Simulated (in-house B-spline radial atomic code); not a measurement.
All numbers are computed, not measured: scalar-relativistic (spin-free one-electron X2C) TPSS, spin-polarised, spherical fractional occupations, Fermi nucleus, basis-set limit (an in-house B-spline radial code). The occupation of the 5d shell is varied from Lr²⁺ ([Xe] 4f14 5d9 5f14 6s2 6p6 7s2 (high spin)) to Lr⁺ ([Rn] 5f14 7s2), with spherical fractional occupations. Wanted, and plotted below: the total energy less the straight line between the end points.

The curve is convex (below the straight line), with the largest deviation among the points computed, −2.24 eV, at 0.5. The end points differ by 174.4 eV, the energy to take the electron out. Convexity is the mark of the delocalisation error, which puts fractional charges too low; for p, d and f shells the spherical spreading of the fraction adds to it. The shell lies under occupied ones, so the straight line is a guide here rather than an exact condition.

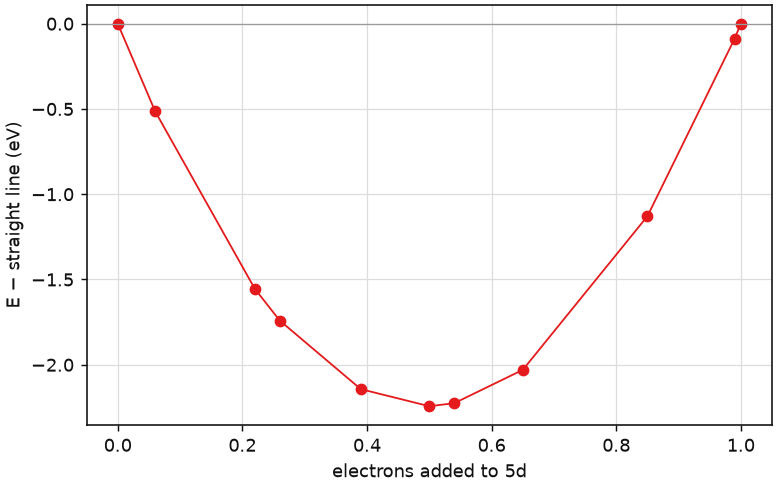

Cost: 11 timed runs behind this took 0.48 to 0.51 s of wall time each (median 0.48 s), on one thread (processor not recorded).
